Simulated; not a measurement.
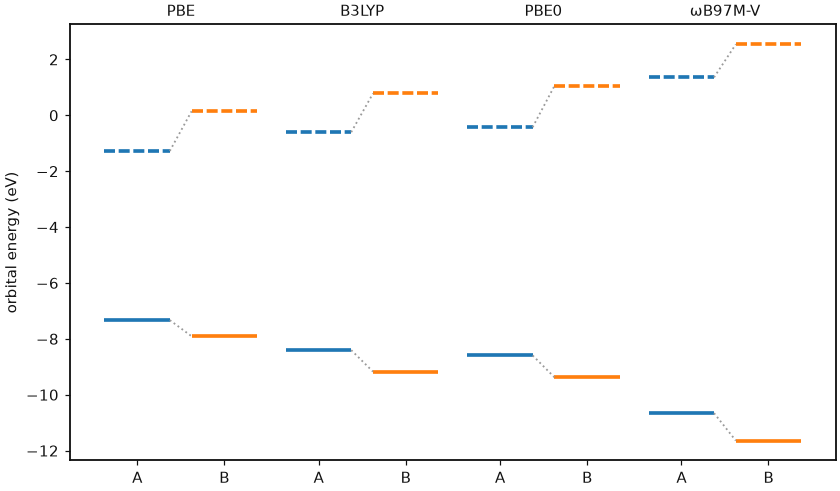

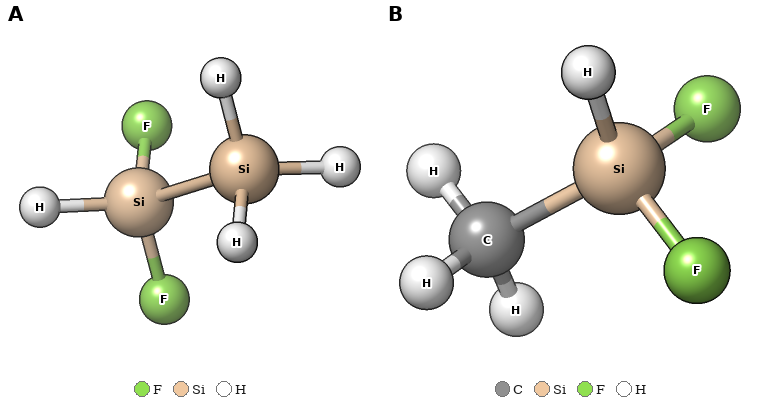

One change: A, Si₂H₄F₂ (SMILES F[SiH](F)[SiH3]), becomes B, CH₄F₂Si (SMILES C[SiH](F)F). SiH₃ on Si is replaced by CH₃. HOMO (solid) and LUMO (dashed) computed in def2-TZVPP at PBE0-D4/def2-TZVP geometries, both minima by their frequencies, gas phase. Empty levels above zero depend strongly on the basis.

Question: What does the change do to HOMO and LUMO?

Answer: PBE: the HOMO falls by 0.58 eV, the LUMO rises by 1.42 eV, and the separation goes from 6.05 to 8.05 eV. B3LYP: the HOMO falls by 0.77 eV, the LUMO rises by 1.39 eV, and the separation goes from 7.80 to 9.95 eV. PBE0: the HOMO falls by 0.78 eV, the LUMO rises by 1.47 eV, and the separation goes from 8.17 to 10.42 eV. ωB97M-V: the HOMO falls by 0.98 eV, the LUMO rises by 1.18 eV, and the separation goes from 12.02 to 14.18 eV.

Question: Do the functionals agree on the effect?

Answer: They agree on the direction for both levels; the HOMO shift lies between −0.98 and −0.58 eV and the LUMO shift between 1.18 and 1.47 eV, while the separations themselves differ by up to 6.1 eV between functionals.
